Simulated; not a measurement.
# Cd2Sn: a trial structure relaxed, part 3 of 3

Where does Cd2Sn go from the start given, Cu2Sb type (P4/nmm, No. 129)?

DFT PBE, scalar-relativistic, plane waves, PAW. The steps go on from the part before.

### 4 Full relaxation

input.yaml

```yaml
crystal:
  lattice:
    - [4.5592951012, 0.0, 0.0]
    - [0.0, 4.5592951012, 0.0]
    - [0.0, 0.0, 7.4070960994]
  atoms:
    - { symbol: Cd, position: [0.0, 0.0, 0.0] }
    - { symbol: Cd, position: [0.5, 0.5, 0.0] }
    - { symbol: Cd, position: [0.0, 0.5, 0.287432018] }
    - { symbol: Cd, position: [0.5, 0.0, 0.712567982] }
    - { symbol: Sn, position: [0.0, 0.5, 0.6847204373] }
    - { symbol: Sn, position: [0.5, 0.0, 0.3152795627] }
basis:
  ecutwfc: 420
kpoints:
  mp_grid: { grid: [8, 8, 6] }
hamiltonian:
  xc: pbe
scf:
  occupations: { method: gaussian, width: 0.1 }
output:
  forces: true
  stress: true
  eigenvalues: true
relax:
  adjacent_minimum: "off"
  f_tol: 0.01
  max_steps: 80
  cell: { stress_tol: 0.05 }
```

On the command line:

```sh
dft run input.yaml --threads 1 --pin off --max-ram 2560MiB --backend cpu --events-out ev --progress --plain --runs-dir out
```

Log:

```text
Warning: RAYON_NUM_THREADS=1 ignored (pool sized by the plan → 1); use --threads N
Engine: dft, aarch64-unknown-linux-gnu
Pseudopotentials: kind: paw
Pseudopotential: Cd, paw, valence charge 20, recommended cutoff 420 eV (normal), Cd.paw
Pseudopotential: Sn, paw, valence charge 14, recommended cutoff 420 eV (normal), Sn.paw
Functional definition: PBE
  parameter kappa = 0.804
  parameter beta = 0.06672455060314922
  exchange = pbe_x(kappa = kappa, mu = beta*pi^2/3)
  correlation = pbe_c(beta = beta)
Crystal: 6 atoms, lattice volume = 153.973 Å³
Basis set: ecut = 420 eV, 2985 PW (Γ), exchange–correlation on 64×64×100 points (8 copies of the dense FFT grid, shifted against one another)
Bands: 65, of which v1, the nominal top of the filled ones, is band 54 counted from 1 (53 counted from 0)
Symmetry: 16 space group operations
Space group: P4/nmm (ITA 129), of the structure as read, at distance tolerance 5.4e-5 Å
k-points: 60 of 384
Non-local potential: Cd, projectors of the file, l = 0: 3, l = 1: 2, l = 2: 2, l = 3: 1
Non-local potential: Sn, projectors of the file, l = 0: 2, l = 1: 2, l = 2: 2, l = 3: 2
PAW form: soft (Blöchl's): semilocal exchange-correlation on the pseudo side does not see the compensation charge
PAW one-centre angular grid: Cd, 590 points (default); XC on 64 Gauss nodes
PAW one-centre angular grid: Sn, 590 points (default); XC on 64 Gauss nodes
Initial density: superposition of atomic densities (neutral atoms: chi_scale 0, normalization atom), corrected by the library's trained network
Initial wavefunctions: pseudopotential atomic-orbital guess
Functional: x = pbe(κ = 0.804, μ = 0.2195149727645171), c = pbe(β = 0.06672455060314922)
SCF iter   1: F=—  HF=-45065.862061 eV  |F-HF|=—  |Δ(HF+E_count)|=         —  Δρ=8.03e-4  dr2=1.09e-3  ethr=1.77e-3  ⟨swp⟩=7.1  Hψ=14453  notcnv=0  defer=36
preconditioner: auto → LDOS  [metal: Δε(μ)=0.008 eV  Ē_g=14.854 eV  σ=0.100 eV  W_gap=0.04  n_scr=38 (ndim 8)  ℏωp=26.1 eV  f_vac=0.016  D(μ)=2.98/eV (n_scr^D=16)  β→1.0]
SCF iter   2: F=—  HF=-45065.862901 eV  |F-HF|=—  |Δ(HF+E_count)|=   8.40e-4  Δρ=5.62e-4  dr2=4.75e-4  ethr=1.01e-6  ⟨swp⟩=3.2  Hψ=8756  notcnv=0  defer=48
SCF iter   3: F=—  HF=-45065.862828 eV  |F-HF|=—  |Δ(HF+E_count)|=   7.34e-5  Δρ=3.29e-4  dr2=1.56e-4  ethr=4.39e-7  ⟨swp⟩=2.0  Hψ=6899  notcnv=0  defer=48
SCF iter   4: F=—  HF=-45065.862794 eV  |F-HF|=—  |Δ(HF+E_count)|=   3.37e-5  Δρ=1.27e-4  dr2=2.82e-5  ethr=1.45e-7  ⟨swp⟩=2.1  Hψ=5189  notcnv=0  defer=48
SCF iter   5: F=—  HF=-45065.862819 eV  |F-HF|=—  |Δ(HF+E_count)|=   2.47e-5  Δρ=4.58e-5  dr2=2.46e-6  ethr=2.61e-8  ⟨swp⟩=2.0  Hψ=5352  notcnv=0  defer=48
SCF iter   6: F=-45065.862818 eV  HF=-45065.862818 eV  |F-HF|=2.28e-8  |Δ(HF+E_count)|=   7.87e-7  Δρ=7.05e-6  dr2=6.01e-8  ethr=9.26e-11  ⟨swp⟩=8.9  Hψ=20433  notcnv=0
SCF 1 converged in 6 iterations: F = -45065.862818 eV  dr2 = 6.01e-8
relax step   1: F+E_penalty+E_count = -45065.86281783 eV  Δ(F+E_penalty+E_count) = +0.000e0 eV  max|allowed force component| = 1.428e-1 eV/Å  Δτ_max = 0.0000 Å  P = -0.055 GPa  Ω = 153.973 Å³  (6 SCF iters, dr2 threshold 1.00e-7 eV, accepted)
Crystal: 6 atoms, lattice volume = 154.128 Å³
Basis set: ecut = 420 eV, 3001 PW (Γ), exchange–correlation on 64×64×100 points (8 copies of the dense FFT grid, shifted against one another)
Initial density: handed on by an earlier stage of this run
Initial wavefunctions: those handed on with the density
iter 1 solved again at ethr=3.09e-6 eV; its pass at ethr=3.10e-3 eV (dr2=3.33e-3 eV) is discarded
SCF iter   1: F=—  HF=-45065.870902 eV  |F-HF|=—  |Δ(HF+E_count)|=         —  Δρ=1.19e-3  dr2=3.25e-3  ethr=3.09e-6  ⟨swp⟩=2.4  Hψ=17426  notcnv=0
preconditioner: auto → LDOS  [metal: Δε(μ)=0.023 eV  Ē_g=14.858 eV  σ=0.100 eV  W_gap=0.13  n_scr=38 (ndim 8)  ℏωp=26.1 eV  f_vac=0.019  D(μ)=2.96/eV (n_scr^D=16)  β→1.0]
SCF iter   2: F=—  HF=-45065.870802 eV  |F-HF|=—  |Δ(HF+E_count)|=   1.00e-4  Δρ=9.39e-4  dr2=2.20e-3  ethr=3.01e-6  ⟨swp⟩=2.0  Hψ=6192  notcnv=0
SCF iter   3: F=—  HF=-45065.870170 eV  |F-HF|=—  |Δ(HF+E_count)|=   6.32e-4  Δρ=1.25e-4  dr2=2.69e-5  ethr=2.03e-6  ⟨swp⟩=2.0  Hψ=6178  notcnv=0
SCF iter   4: F=—  HF=-45065.870207 eV  |F-HF|=—  |Δ(HF+E_count)|=   3.76e-5  Δρ=3.23e-5  dr2=2.62e-6  ethr=2.49e-8  ⟨swp⟩=2.0  Hψ=6197  notcnv=0
SCF iter   5: F=-45065.870207 eV  HF=-45065.870207 eV  |F-HF|=1.74e-7  |Δ(HF+E_count)|=   3.07e-8  Δρ=1.27e-5  dr2=2.67e-7  ethr=5.56e-10  ⟨swp⟩=7.5  Hψ=16130  notcnv=0
SCF 2 converged in 5 iterations: F = -45065.870207 eV  dr2 = 2.67e-7
relax step   2: F+E_penalty+E_count = -45065.87020709 eV  Δ(F+E_penalty+E_count) = -7.389e-3 eV  max|allowed force component| = 4.927e-2 eV/Å  Δτ_max = 0.0414 Å  P = +0.005 GPa  Ω = 154.128 Å³  energy of the carried Pulay correction = -4.516e-5 eV  (5 SCF iters, dr2 threshold 6.00e-7 eV, accepted)
Crystal: 6 atoms, lattice volume = 154.186 Å³
iter 1 solved again at ethr=2.65e-6 eV; its pass at ethr=3.10e-3 eV (dr2=2.86e-3 eV) is discarded
SCF iter   1: F=—  HF=-45065.874076 eV  |F-HF|=—  |Δ(HF+E_count)|=         —  Δρ=9.68e-4  dr2=2.78e-3  ethr=2.65e-6  ⟨swp⟩=2.7  Hψ=17755  notcnv=0
preconditioner: auto → LDOS  [metal: Δε(μ)=0.013 eV  Ē_g=14.860 eV  σ=0.100 eV  W_gap=0.07  n_scr=38 (ndim 8)  ℏωp=26.1 eV  f_vac=0.020  D(μ)=2.98/eV (n_scr^D=16)  β→1.0]
SCF iter   2: F=—  HF=-45065.873928 eV  |F-HF|=—  |Δ(HF+E_count)|=   1.48e-4  Δρ=7.25e-4  dr2=1.48e-3  ethr=2.58e-6  ⟨swp⟩=2.0  Hψ=6193  notcnv=0
SCF iter   3: F=—  HF=-45065.873534 eV  |F-HF|=—  |Δ(HF+E_count)|=   3.94e-4  Δρ=1.32e-4  dr2=4.60e-5  ethr=1.37e-6  ⟨swp⟩=2.0  Hψ=6180  notcnv=0
SCF iter   4: F=—  HF=-45065.873568 eV  |F-HF|=—  |Δ(HF+E_count)|=   3.37e-5  Δρ=2.91e-5  dr2=1.78e-6  ethr=4.26e-8  ⟨swp⟩=2.0  Hψ=6175  notcnv=0
SCF iter   5: F=—  HF=-45065.873568 eV  |F-HF|=—  |Δ(HF+E_count)|=   3.16e-8  Δρ=1.67e-5  dr2=3.69e-7  ethr=1.65e-9  ⟨swp⟩=2.0  Hψ=6810  notcnv=0
SCF iter   6: F=-45065.873568 eV  HF=-45065.873568 eV  |F-HF|=1.75e-10  |Δ(HF+E_count)|=   1.11e-7  Δρ=3.15e-6  dr2=1.19e-8  ethr=1.41e-10  ⟨swp⟩=7.0  Hψ=15508  notcnv=0
SCF 3 converged in 6 iterations: F = -45065.873568 eV  dr2 = 1.19e-8
relax step   3: F+E_penalty+E_count = -45065.87356773 eV  Δ(F+E_penalty+E_count) = -3.361e-3 eV  max|allowed force component| = 5.163e-2 eV/Å  Δτ_max = 0.0299 Å  P = +0.078 GPa  Ω = 154.186 Å³  energy of the carried Pulay correction = -6.194e-5 eV  (6 SCF iters, dr2 threshold 1.52e-7 eV, accepted)
[... 11 lines left out ...]
relax step   4: F+E_penalty+E_count = -45065.87620740 eV  Δ(F+E_penalty+E_count) = -2.640e-3 eV  max|allowed force component| = 2.201e-2 eV/Å  Δτ_max = 0.0407 Å  P = -0.035 GPa  Ω = 155.087 Å³  energy of the carried Pulay correction = -3.218e-4 eV  (6 SCF iters, dr2 threshold 1.67e-7 eV, accepted)
[... 9 lines left out ...]
relax step   5: F+E_penalty+E_count = -45065.87662125 eV  Δ(F+E_penalty+E_count) = -4.139e-4 eV  max|allowed force component| = 6.711e-3 eV/Å  Δτ_max = 0.0022 Å  P = +0.035 GPa  Ω = 154.844 Å³  energy of the carried Pulay correction = -2.518e-4 eV  (5 SCF iters, dr2 threshold 5.63e-8 eV, accepted)
[... 11 lines left out ...]
relax step   6: F+E_penalty+E_count = -45065.87658666 eV  Δ(F+E_penalty+E_count) = +3.460e-5 eV  max|allowed force component| = 2.960e-3 eV/Å  Δτ_max = 0.0060 Å  P = -0.066 GPa  Ω = 155.245 Å³  energy of the carried Pulay correction = -3.670e-4 eV  (6 SCF iters, dr2 threshold 6.77e-9 eV, accepted)
[... 10 lines left out ...]
relax step   7: F+E_penalty+E_count = -45065.87672457 eV  Δ(F+E_penalty+E_count) = -1.379e-4 eV  max|allowed force component| = 1.264e-3 eV/Å  Δτ_max = 0.0023 Å  P = +0.003 GPa  Ω = 154.970 Å³  energy of the carried Pulay correction = -2.881e-4 eV  (5 SCF iters, dr2 threshold 1.19e-8 eV, accepted)
Initial wavefunctions: pseudopotential atomic-orbital guess (no wavefunctions were taken with the density)
iter 1 solved again at ethr=2.99e-8 eV; its pass at ethr=3.10e-3 eV (dr2=3.23e-5 eV) is discarded
SCF iter   1: F=—  HF=-45065.876973 eV  |F-HF|=—  |Δ(HF+E_count)|=         —  Δρ=4.07e-5  dr2=4.21e-7  ethr=2.99e-8  ⟨swp⟩=4.1  Hψ=25141  notcnv=0
preconditioner: auto → LDOS  [metal: Δε(μ)=0.040 eV  Ē_g=14.837 eV  σ=0.100 eV  W_gap=0.21  n_scr=36 (ndim 8)  ℏωp=26.0 eV  f_vac=0.022  D(μ)=2.80/eV (n_scr^D=16)  β→1.0]
SCF iter   2: F=—  HF=-45065.877006 eV  |F-HF|=—  |Δ(HF+E_count)|=   3.29e-5  Δρ=8.39e-6  dr2=6.16e-8  ethr=3.90e-10  ⟨swp⟩=2.0  Hψ=7142  notcnv=0
SCF iter   3: F=—  HF=-45065.877006 eV  |F-HF|=—  |Δ(HF+E_count)|=   1.43e-8  Δρ=5.37e-6  dr2=3.08e-8  ethr=5.70e-11  ⟨swp⟩=2.0  Hψ=7141  notcnv=0
SCF iter   4: F=—  HF=-45065.877006 eV  |F-HF|=—  |Δ(HF+E_count)|=   1.02e-8  Δρ=1.43e-6  dr2=2.20e-9  ethr=2.85e-11  ⟨swp⟩=2.0  Hψ=5123  notcnv=0
SCF iter   5: F=—  HF=-45065.877006 eV  |F-HF|=—  |Δ(HF+E_count)|=  7.57e-10  Δρ=2.74e-7  dr2=7.85e-11  ethr=2.04e-12  ⟨swp⟩=2.1  Hψ=5860  notcnv=0
SCF iter   6: F=-45065.877006 eV  HF=-45065.877006 eV  |F-HF|=0.00e0  |Δ(HF+E_count)|=  2.91e-11  Δρ=3.49e-8  dr2=1.56e-12  ethr=1.00e-12  ⟨swp⟩=5.3  Hψ=13377  notcnv=0
SCF 8 converged in 6 iterations: F = -45065.877006 eV  dr2 = 1.56e-12
relax step   8: F+E_penalty+E_count = -45065.87700612 eV  Δ(F+E_penalty+E_count) = -2.815e-4 eV  max|allowed force component| = 1.234e-3 eV/Å  Δτ_max = 0.0000 Å  P = +0.001 GPa  Ω = 154.970 Å³  stress off target by 2.72e-3 GPa  SCF on the basis re-selected at this cell (its energy is not comparable with the rows above)  (6 SCF iters)
basis re-selected at this cell: Δ(F+E_penalty+E_count) = -2.815e-4 eV, ΔP = -0.002 GPa vs the last step (what re-selecting the basis moved, of the pressure what is left beyond the Pulay correction that the steps carried, after the strain that the cell walked since its last selection, with what the two solves' SCF thresholds leave and, on support functions, any second-order correction that the steps lacked; it is no measure of the basis error at this ecutwfc). This SCF's stress stands 2.72e-3 GPa from its target on what of the cell is left free (relax.cell.stress_tol is 5.00e-2 GPa) and its largest allowed force component is 1.23e-3 eV/Å (relax.f_tol is 1.00e-2 eV/Å): within both
SCF converged after 6 iterations
Free energy (F): -45065.877006 eV
Harris-Foulkes:  -45065.877006 eV  (|F-HF|=0.00e0)
Internal energy: -45065.863022 eV  (E = F + TS)
E sigma→0 (E₀):  -45065.870014 eV
Entropy (-TS):   -0.013984 eV (-2.331 meV/atom)
Fermi energy:    11.543944 eV
--- Per-component energies (eV) ---
  E_band       = -1951.404488
  E_kinetic    = 2389.905953
  E_local      = -15680.982612  (includes V_loc(G=0)·N_el)
  E_nonlocal   = 63.490240
  E_hartree    = 7608.504674
  E_xc         = -1472.621942
  E_vxc        = -1079.114313  (∫ρ·V_xc dr)
  E_paw        = -24599.430873  (= ΣΔE_a)
  E_vpaw       = -2861.713257  (= ΣTr[D̂ρ^β])
  E_aug_tail   = 0.000052  (compensation charges beyond the density's cutoff)
  E_ewald      = -13374.728514
  E_smearing   = -0.013984  (= −TS)
  E_closure    = -0.000000  (closes the sum)
  Σ components = -45065.877006   (vs F -45065.877006, Δ=0.00e0)
--- Forces (eV/Å), atoms counted from 1 ---
  atom   1  Cd    -0.00000000     0.00000000     0.00000000
  atom   2  Cd     0.00000000     0.00000000     0.00000000
  atom   3  Cd    -0.00000000     0.00000000     0.00069058
  atom   4  Cd     0.00000000     0.00000000    -0.00069058
  atom   5  Sn     0.00000000     0.00000000    -0.00123435
  atom   6  Sn    -0.00000000     0.00000000     0.00123435
  max |Σ_I F_I| component: 3.47e-17 eV/Å
--- Stress (GPa, compression-positive) ---
        0.002724       0.000000      -0.000000
        0.000000       0.002724      -0.000000
       -0.000000      -0.000000      -0.001087
  P = ⅓ Tr σ = 0.0015 GPa (0.015 kbar)
--- Band table (eV; the first three rows and the last of 60) ---
  k-point 0: bands = ["-91.3977", "-91.3968", "-91.2533", "-91.2533", "-52.4563", "-52.4563", "-52.4468", "-52.4466", "-52.4466", "-52.4448", "-52.3139", "-52.3134", "-52.2999", "-52.2999", "-52.2999", "-52.2999", "-9.8840", "-9.8833", "-9.8797", "-9.8797", "-9.8772", "-9.8737", "-9.8708", "-9.8708", "-9.8637", "-9.8637", "1.9917", "2.1138", "2.2039", "2.2841", "2.2841", "2.3405", "2.5661", "2.6006", "2.6006", "2.7136", "2.7928", "2.8918", "2.9219", "2.9458", "3.0442", "3.0638", "3.0638", "3.1481", "3.1482", "3.1482", "3.2349", "4.5958", "6.3586", "9.4117", "9.8904", "9.8904", "11.1670", "12.1954", "12.3856", "12.3856", "12.9859", "14.5536", "14.5536", "15.1198", "15.1765", "16.3071", "16.7887", "17.0232", "17.0232"]
  k-point 1: bands = ["-91.3977", "-91.3968", "-91.2533", "-91.2533", "-52.4563", "-52.4563", "-52.4468", "-52.4466", "-52.4466", "-52.4448", "-52.3139", "-52.3135", "-52.2999", "-52.2999", "-52.2999", "-52.2999", "-9.8840", "-9.8832", "-9.8798", "-9.8797", "-9.8771", "-9.8736", "-9.8708", "-9.8708", "-9.8637", "-9.8637", "2.0075", "2.1742", "2.2042", "2.2859", "2.2859", "2.3324", "2.5701", "2.6072", "2.6072", "2.7289", "2.7878", "2.8840", "2.9295", "2.9425", "3.0426", "3.0637", "3.0637", "3.1359", "3.1359", "3.1506", "3.2349", "4.2141", "6.8518", "9.4258", "9.9943", "9.9943", "11.0254", "12.0768", "12.0768", "12.2085", "13.1578", "13.9631", "14.8700", "14.8700", "14.9730", "17.1527", "17.1527", "17.1825", "17.7654"]
  k-point 2: bands = ["-91.3977", "-91.3968", "-91.2533", "-91.2533", "-52.4563", "-52.4563", "-52.4468", "-52.4466", "-52.4466", "-52.4448", "-52.3139", "-52.3135", "-52.2999", "-52.2999", "-52.2999", "-52.2999", "-9.8839", "-9.8828", "-9.8802", "-9.8799", "-9.8771", "-9.8735", "-9.8708", "-9.8708", "-9.8637", "-9.8637", "2.0494", "2.2049", "2.2188", "2.2895", "2.2895", "2.4247", "2.5786", "2.6212", "2.6212", "2.7772", "2.7906", "2.8732", "2.9357", "2.9396", "3.0397", "3.0664", "3.0664", "3.1076", "3.1076", "3.1554", "3.2349", "3.5934", "7.7245", "9.4502", "10.2855", "10.2855", "10.8695", "11.4874", "11.4874", "12.1567", "12.2363", "14.1109", "14.6825", "15.4352", "15.4352", "17.4200", "17.4200", "18.0137", "18.2595"]
  k-point 59: bands = ["-91.3972", "-91.3972", "-91.2533", "-91.2533", "-52.4572", "-52.4572", "-52.4459", "-52.4459", "-52.4458", "-52.4458", "-52.3136", "-52.3136", "-52.3000", "-52.3000", "-52.2998", "-52.2998", "-9.8855", "-9.8855", "-9.8727", "-9.8727", "-9.8721", "-9.8721", "-9.8714", "-9.8714", "-9.8647", "-9.8647", "2.0301", "2.0301", "2.3747", "2.3747", "2.5578", "2.5578", "2.6737", "2.6737", "2.6804", "2.6804", "2.7896", "2.7896", "2.8333", "2.8333", "3.0095", "3.0095", "3.1030", "3.1030", "3.1344", "3.1344", "5.3275", "5.3275", "7.6959", "7.6959", "7.7592", "7.7592", "8.3460", "8.3460", "12.9718", "12.9718", "13.3827", "13.3827", "13.8392", "13.8392", "15.6329", "15.6329", "20.1418", "20.1418", "20.8681"]
--- Relaxed structure (7 steps of the walk, 7 accepted, 1 SCFs on fresh bases) ---
  F+E_penalty+E_count = -45065.87700612 eV   max|allowed force component| = 1.234e-3 eV/Å   (the final SCF, on the basis selected at the relaxed cell)
  cell:  # Å, volume = 154.9700 Å³
    - [4.614244730611798, 2.0478606759468635e-35, 0.0]
    - [-6.14358202784059e-35, 4.614244730611798, 0.0]
    - [0.0, 0.0, 7.278576151976888]
  atoms:
    - { symbol: Cd, position: [-1.721574813138285e-35, -3.8501673137277956e-37, 7.80658372591891e-20] }
    - { symbol: Cd, position: [0.5, 0.5, 7.806583725918931e-20] }
    - { symbol: Cd, position: [1.5950693156872296e-36, 0.5, 0.2935330321468704] }
    - { symbol: Cd, position: [0.5, 2.750119509805569e-37, 0.7064669678531299] }
    - { symbol: Sn, position: [8.525370480397259e-36, 0.5, 0.6989589712233083] }
    - { symbol: Sn, position: [0.5, 2.750119509805569e-37, 0.30104102877669175] }
```

Run time: 5.1 min. Hardware: 1 thread of Arm Neoverse V1, shared host; peak memory 0.67 GiB.

The steps of the relaxation:

```csv
step,E - E(step 1) (eV/cell),largest force component (eV/Å),pressure (GPa),volume (Å³)
1,0.0000,0.1428,-0.06,153.97
2,-0.0074,0.0493,0.01,154.13
3,-0.0108,0.0516,0.08,154.19
4,-0.0134,0.0220,-0.04,155.09
5,-0.0138,0.0067,0.04,154.84
6,-0.0138,0.0030,-0.07,155.24
7,-0.0139,0.0013,0.00,154.97
8,-0.0142,0.0012,0.00,154.97
```

Step 1 is the start. Step 8 repeats the geometry before it on a plane-wave basis chosen anew for that cell, so its energy need not be comparable with the rows above.

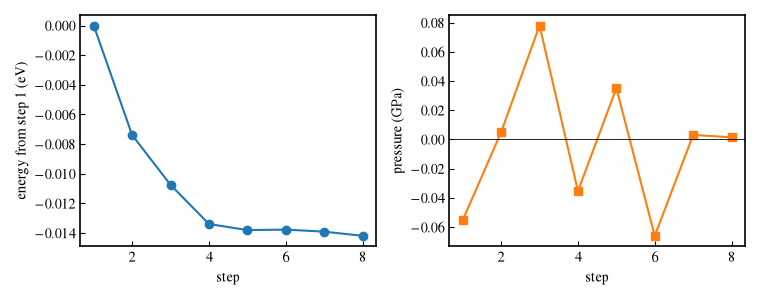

Energy and pressure along the relaxation.

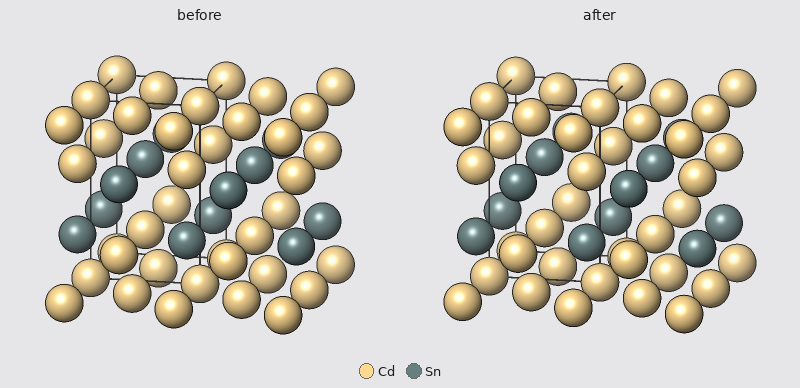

The structure before (left) and after (right) the relaxation, drawn at the same scale.

|  | before | after | change |
| --- | --- | --- | --- |
| a (Å) | 4.559 | 4.614 | +1.2 % |
| b (Å) | 4.559 | 4.614 | +1.2 % |
| c (Å) | 7.407 | 7.279 | -1.7 % |
| volume (Å³/atom) | 25.66 | 25.83 | +0.6 % |
| shortest distance (Å) | 2.943 | 2.951 | +0.3 % |
| space group (0.01 Å) | P4/nmm | P4/nmm | same |

Forces and stress were held to the start's 16 operations: a distortion of lower symmetry was not tested.

### 5 Results

What follows sums up all 3 parts. Changes of volume or cell count from the first structure of part 1.

Formation energies count from the elements, computed with the same settings in runs not shown here.

```
                          quantity                                                                      value
                              cell  a = 4.614 Å, b = 4.614 Å, c = 7.279 Å, α = 90.00°, β = 90.00°, γ = 90.00°
                       space group                                                           P4/nmm (No. 129)
                            volume                                                              25.83 Å³/atom
                   gap on the mesh                                                               none (metal)
formation energy from the elements                                                             +0.061 eV/atom
```

**Reading.** The space group stayed P4/nmm, and from the first guess the volume went from 22.65 to 25.83 Å³/atom. The formation energy of +0.06 eV/atom is positive, so the elements lie lower than this structure; another structure of the compound can lie lower.
